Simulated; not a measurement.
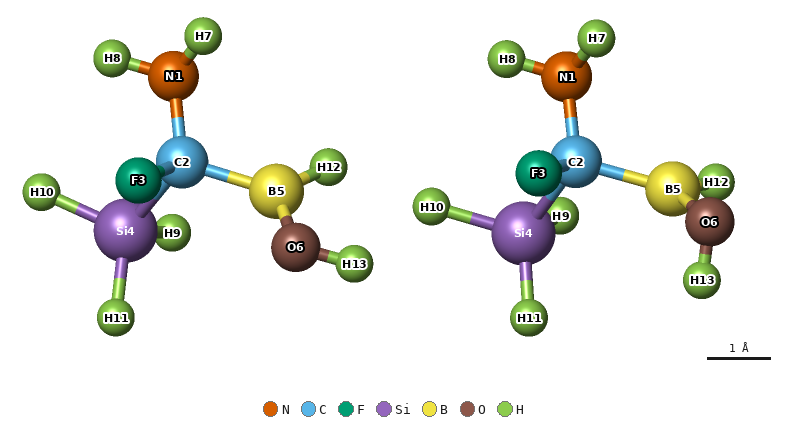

Two geometries of CH7BFNOSi, drawn at one scale. One is the start of a relaxation, the other its converged end. Style: ball-and-stick. Shown at a tilt.

These are results of RKS CAM-B3LYP-D4/6-31G*, not measurements. Set-up: no spin polarisation; force threshold 0.015 eV/Å; at most 40 steps.

Q: Which of the two is the end point?

A: The left one is the relaxed one. The run was meant to prepare an end point of a later path (torsion) calculation, from a guessed geometry; whether the relaxed structure still is that end point isn't judged here. The largest move after the best rigid fit is that of H13, 0.78 Å. By element the largest moves are H 0.78 Å, O 0.56 Å, F 0.16 Å, B 0.14 Å, Si 0.09 Å, C 0.03 Å. Some distances before and after: B5–O6 1.485 → 1.348 Å, Si4–H11 1.398 → 1.481 Å, N1–H7 1.092 → 1.016 Å, C2–F3 1.371 → 1.433 Å. Bond angles that change, for instance: B5–O6–H13 103.4° → 112.4°, F3–C2–Si4 109.4° → 103.6°, C2–N1–H7 107.5° → 113.1°. Among other motions, groups turn about B5–O6 by about 90°. Over 19 geometry steps the energy falls by 31.6 kcal/mol. Largest force component: 3.2 eV/Å at the start, 0.0079 eV/Å at the end. The run took 2.5 min on 2 threads of Intel(R) Xeon(R) Platinum 8259CL CPU @ 2.50GHz (Skylake/Cascade Lake) (shared host), peak memory 0.32 GiB.
